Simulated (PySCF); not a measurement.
# Atomic calculation for Au⁺

- system: Au⁺, configuration 1s2 2s2 2p6 3s2 3p6 3d10 4s2 4p6 4d10 4f14 5s2 5p6 5d9 6p1, multiplicity 3.
- method: unrestricted M06-2X, aug-cc-pwCVDZ-PP with ECP60, scalar-relativistic core potential (PySCF)

## Input
```python
from pyscf import gto, scf, dft, mp, cc
mol = gto.M(atom="Au 0 0 0", charge=1, spin=2, symmetry="D2h",
            basis="aug-cc-pwCVDZ-PP",
            ecp="aug-cc-pwCVDZ-PP")
mf = dft.UKS(mol, xc="M062X")
mf.irrep_nelec = {'Ag': (3, 2), 'B1g': (1, 1), 'B2g': (1, 1), 'B3g': (1, 1), 'B1u': (2, 1), 'B2u': (1, 1), 'B3u': (1, 1)}
mf.kernel()
```

The script is an equivalent of what the driver set up; the driver started from orbitals of its own, so the log can be shorter than this script's would be, and it computed the properties (radii, ⟨L²⟩, response) afterwards. It held the occupations shell by shell, which the script's counts by irreducible representation don't always enforce.

Hardware: 1 CPU thread, shared host.

## The program's output (extracts)
```
damping factor = 0
level_shift factor = 0
DIIS = <class 'pyscf.scf.diis.CDIIS'>
diis_start_cycle = 1
diis_space = 10
diis_damp = 0
SCF conv_tol = 1e-09
SCF conv_tol_grad = None
number electrons alpha = 10  beta = 8
XC functionals = M062X
    Y. Zhao and D. G. Truhlar.,  Theor. Chem. Acc. 120, 215 (2008)
    Y. Zhao and D. G. Truhlar.,  Theor. Chem. Acc. 120, 215 (2008)
cycle= 1 E= -134.920612620242  delta_E= -0.00685  |g|= 0.0365  |ddm|= 0.379
cycle= 2 E= -134.921393978005  delta_E= -0.000781  |g|= 0.0237  |ddm|= 0.124
cycle= 3 E= -134.921666488732  delta_E= -0.000273  |g|= 0.00704  |ddm|= 0.0464
cycle= 4 E= -134.921828623176  delta_E= -0.000162  |g|= 0.00217  |ddm|= 0.0709
cycle= 5 E= -134.9218480481  delta_E= -1.94e-05  |g|= 0.000374  |ddm|= 0.0277
cycle= 6 E= -134.921848595185  delta_E= -5.47e-07  |g|= 6.2e-05  |ddm|= 0.00531
cycle= 7 E= -134.921848610595  delta_E= -1.54e-08  |g|= 1.01e-05  |ddm|= 0.000921
cycle= 8 E= -134.921848610791  delta_E= -1.96e-10  |g|= 1.12e-06  |ddm|= 0.000153
converged SCF energy = -134.921848610791  <S^2> = 2.0005999  2S+1 = 3.0003999
```

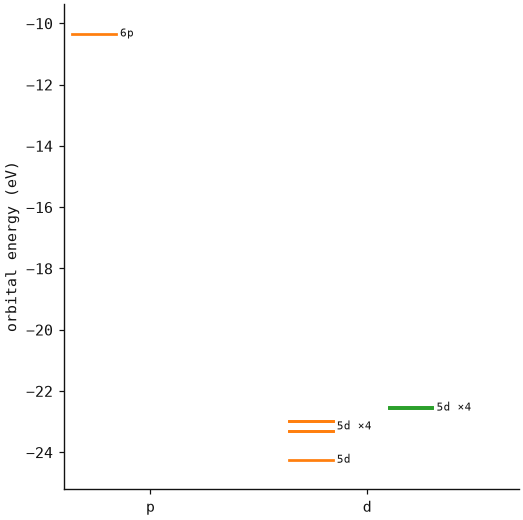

**Figure 1.** Orbital energies of the mean field, from the top down to −24.2 eV, by angular momentum, α spin at the left of each column and β at the right; ×n counts the orbitals under one label. Empty levels that the record names by l alone aren't drawn. The highest filled orbital is 6p α at −10.3 eV, the lowest empty one d β at −15.3 eV.

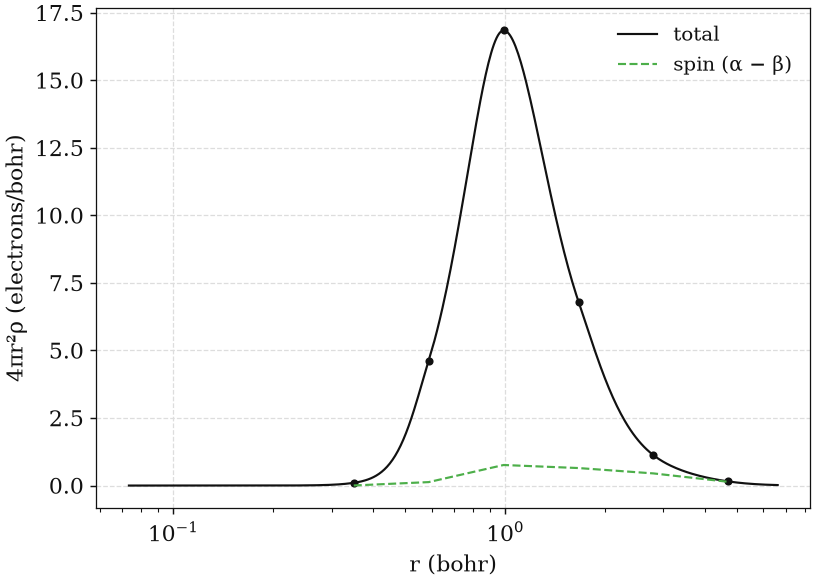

**Figure 2.** Spherically averaged radial density 4πr²ρ of the mean field (valence electrons alone, under a core potential) and its spin part; markers are the stored points, which are sparse, and the line is a monotone interpolation between them. The largest stored value is 16.8 electrons/bohr at r = 0.99 bohr. Root-mean-square radii of the shells: 5s 0.999, 5p 1.15, 5d 1.65, 6p 3.60 bohr.

## Key numbers

- outcome: converged
- total energy (valence electrons, under a core potential): −134.921849 hartree
- ⟨S²⟩: 2.001
- ⟨L²⟩: 8.06
- SCF iterations: 8
- CPU time: 49 s (integrals apart)

## Notes

The driver held the occupations shell by shell, and empty s levels lie below the filled 6p. This is not the ground configuration of the species. ⟨L²⟩ departs from that of the intended term, so the determinant mixes terms. Limits: unstable response matrix: no polarizability.
